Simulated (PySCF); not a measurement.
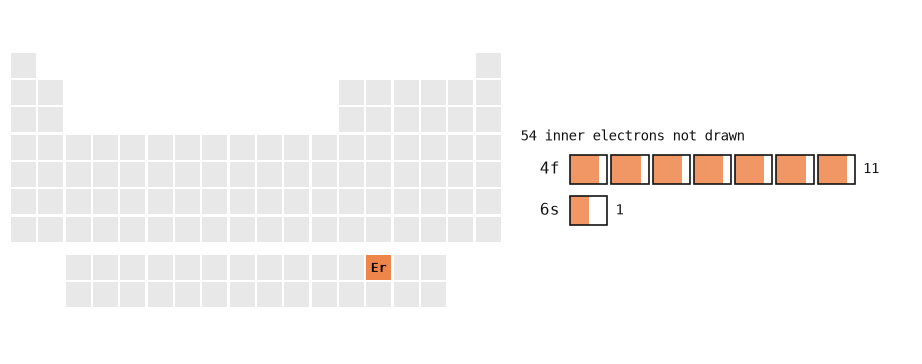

Fig. 1: Left, the place of erbium in the periodic table; right, the outer shells of the nominal configuration: a box for each of the 2l + 1 orbitals, shaded by the share of the shell that is filled, with the electron count at the right.

# Er²⁺: atomic calculation

Er²⁺, configuration 1s2 2s2 2p6 3s2 3p6 3d10 4s2 4p6 4d10 4f11 5s2 5p6 6s1, multiplicity 5. Computed at this level: unrestricted M06-L, x2c-TZVPPall, spin-free X2C-1e, Gaussian nucleus (PySCF).

### Input
```python
from pyscf import gto, scf, dft, mp, cc
import basis_set_exchange as bse
mol = gto.M(atom="Er 0 0 0", charge=2, spin=4, symmetry="D2h",
            basis=gto.basis.parse(bse.get_basis("x2c-TZVPPall", elements=["Er"], fmt="nwchem")),
            nucmod="G")
mf = dft.UKS(mol, xc="M06L").sfx2c1e()
mf.irrep_nelec = {'Ag': (10, 9), 'B1g': (2, 2), 'B2g': (2, 2), 'B3g': (2, 2), 'Au': (1, 1), 'B1u': (6, 6), 'B2u': (6, 5), 'B3u': (6, 4)}
mf.kernel()
```

The script is an equivalent of what the driver set up; the driver started from orbitals of its own, so the log can be shorter than this script's would be, and it computed the properties (radii, ⟨L²⟩, response) afterwards. It held the occupations shell by shell, which the script's counts by irreducible representation don't always enforce.

### Output (extracts)
```
damping factor = 0
level_shift factor = 0
DIIS = <class 'pyscf.scf.diis.CDIIS'>
diis_start_cycle = 1
diis_space = 10
diis_damp = 0
SCF conv_tol = 1e-09
SCF conv_tol_grad = None
number electrons alpha = 35  beta = 31
XC functionals = M06L
    Y. Zhao and D. G. Truhlar.,  J. Chem. Phys. 125, 194101 (2006)
    Y. Zhao and D. G. Truhlar.,  J. Chem. Phys. 125, 194101 (2006)
    Y. Zhao and D. G. Truhlar.,  Theor. Chem. Acc. 120, 215 (2008)
cycle= 1 E= -13084.9375186553  delta_E= -0.0175  |g|= 0.331  |ddm|= 0.544
cycle= 2 E= -13084.9115799824  delta_E= 0.0259  |g|= 0.663  |ddm|= 0.344
cycle= 3 E= -13084.9476901515  delta_E= -0.0361  |g|= 0.0248  |ddm|= 0.204
cycle= 4 E= -13084.9477662216  delta_E= -7.61e-05  |g|= 0.00123  |ddm|= 0.0167
cycle= 5 E= -13084.9477664063  delta_E= -1.85e-07  |g|= 3.66e-05  |ddm|= 0.00123
cycle= 6 E= -13084.9477664069  delta_E= -5.84e-10  |g|= 7.93e-06  |ddm|= 0.000291
converged SCF energy = -13084.9477664069  <S^2> = 6.0028602  2S+1 = 5.0011439
```

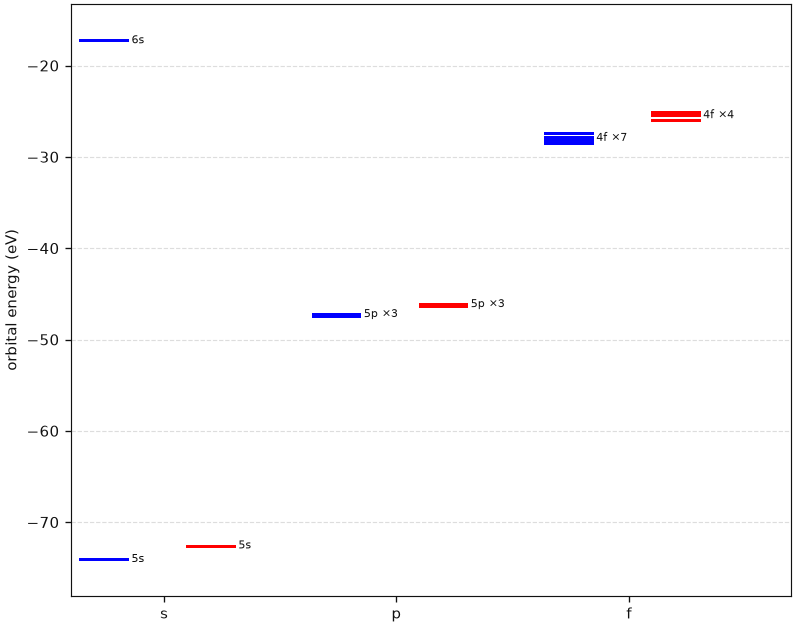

Fig. 2: Orbital energies of the mean field, from the top down to −74.0 eV, by angular momentum, α spin at the left of each column and β at the right; ×n counts the orbitals under one label. Empty levels that the record names by l alone aren't drawn. The highest filled orbital is 6s α at −17.2 eV, the lowest empty one f β at −23.3 eV.

### Results in brief

```tsv
quantity	value
outcome	converged
total energy	−13084.9478 hartree
⟨S²⟩	6.003
⟨L²⟩	34.01
SCF iterations	6
hardware	1 CPU thread, shared host
CPU time	6.8 s (integrals apart)
```

### Remarks

This is not the ground configuration of the species. ⟨L²⟩ departs from that of the intended term, so the determinant mixes terms.
